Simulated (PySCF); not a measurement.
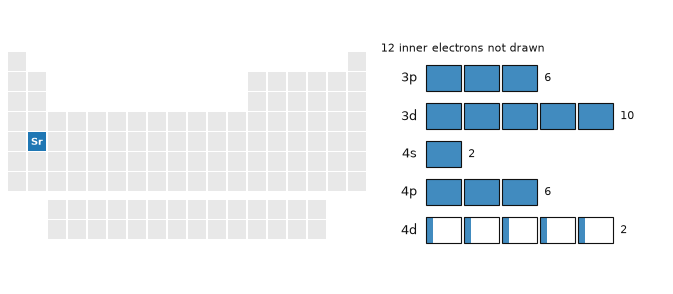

Figure 1. Left, the place of strontium in the periodic table; right, the outer shells of the nominal configuration: a box for each of the 2l + 1 orbitals, shaded by the share of the shell that is filled, with the electron count at the right.

Atomic calculation for Sr

Sr, configuration 1s2 2s2 2p6 3s2 3p6 3d10 4s2 4p6 4d2, multiplicity 3. Computed at this level: unrestricted PBE, aug-cc-pVTZ-X2C, spin-free X2C-1e, Gaussian nucleus (PySCF).

Log (extracts):
```
damping factor = 0
level_shift factor = 0
DIIS = <class 'pyscf.scf.diis.CDIIS'>
diis_start_cycle = 1
diis_space = 10
diis_damp = 0
SCF conv_tol = 1e-09
SCF conv_tol_grad = None
number electrons alpha = 20  beta = 18
XC functionals = PBE
    J. P. Perdew, K. Burke, and M. Ernzerhof.,  Phys. Rev. Lett. 77, 3865 (1996)
    J. P. Perdew, K. Burke, and M. Ernzerhof.,  Phys. Rev. Lett. 78, 1396 (1997)
    J. P. Perdew, K. Burke, and M. Ernzerhof.,  Phys. Rev. Lett. 77, 3865 (1996)
    J. P. Perdew, K. Burke, and M. Ernzerhof.,  Phys. Rev. Lett. 78, 1396 (1997)
cycle= 1 E= -3178.74335646421  delta_E= -0.00283  |g|= 0.0324  |ddm|= 0.591
cycle= 2 E= -3178.74074135498  delta_E= 0.00262  |g|= 0.0532  |ddm|= 0.564
cycle= 3 E= -3178.74502220844  delta_E= -0.00428  |g|= 0.000788  |ddm|= 0.338
cycle= 4 E= -3178.74502234052  delta_E= -1.32e-07  |g|= 0.000197  |ddm|= 0.00245
cycle= 5 E= -3178.74502240406  delta_E= -6.35e-08  |g|= 1.65e-06  |ddm|= 0.00136
cycle= 6 E= -3178.74502240408  delta_E= -1.64e-11  |g|= 9.59e-07  |ddm|= 4.48e-05
converged SCF energy = -3178.74502240408  <S^2> = 2.000425  2S+1 = 3.0002833
```

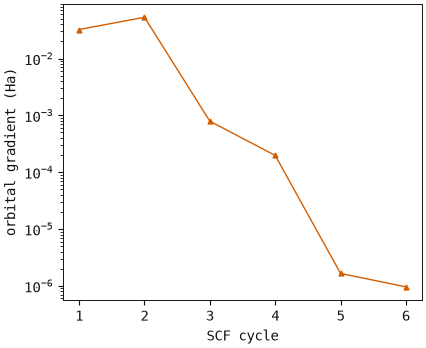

Figure 2. Convergence: orbital gradient against the SCF cycle. The residual falls almost steadily, with no more than small rises or pauses. It goes from 0.032 to 9.6×10⁻⁷ in 6 steps.

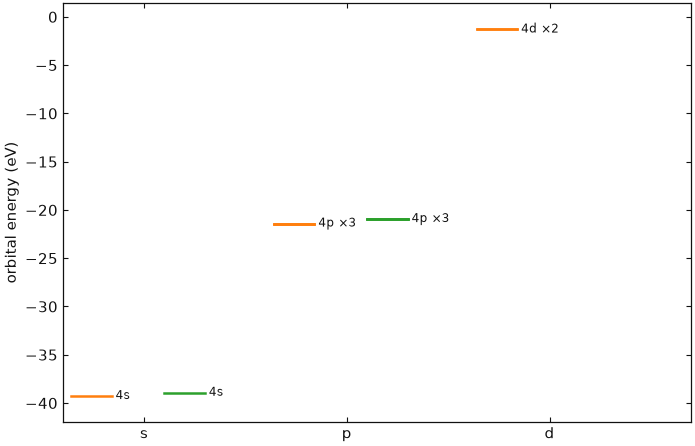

Figure 3. Orbital energies of the mean field, from the top down to −39.3 eV, by angular momentum, α spin at the left of each column and β at the right; ×n counts the orbitals under one label. Empty levels that the record names by l alone aren't drawn. The highest filled orbital is 4d α at −1.26 eV, the lowest empty one s α at −3.27 eV.

The input:
```python
from pyscf import gto, scf, dft, mp, cc
import basis_set_exchange as bse
mol = gto.M(atom="Sr 0 0 0", charge=0, spin=2, symmetry="D2h",
            basis=gto.basis.parse(bse.get_basis("aug-cc-pVTZ-X2C", elements=["Sr"], fmt="nwchem")),
            nucmod="G")
mf = dft.UKS(mol, xc="PBE").sfx2c1e()
mf.irrep_nelec = {'Ag': (7, 6), 'B1g': (2, 1), 'B2g': (1, 1), 'B3g': (1, 1), 'B1u': (3, 3), 'B2u': (3, 3), 'B3u': (3, 3)}
mf.kernel()
```

The script is an equivalent of what the driver set up; the driver started from orbitals of its own, so the log can be shorter than this script's would be, and it computed the properties (radii, ⟨L²⟩, response) afterwards. It held the occupations shell by shell, which the script's counts by irreducible representation don't always enforce.

Key numbers:

```tsv
quantity	value
outcome	converged
total energy	−3178.7450 hartree
⟨S²⟩	2.000
⟨L²⟩	12.00
SCF iterations	6
hardware	1 CPU thread, shared host
CPU time	11 s (integrals apart)
```

Notes:

The driver held the occupations shell by shell, and empty s and p levels lie below the filled 4d. The script shown fixes the counts by irreducible representation only, so by itself it can fall to another configuration. This is not the ground configuration of the species. To bear in mind: unstable response matrix: no polarizability.
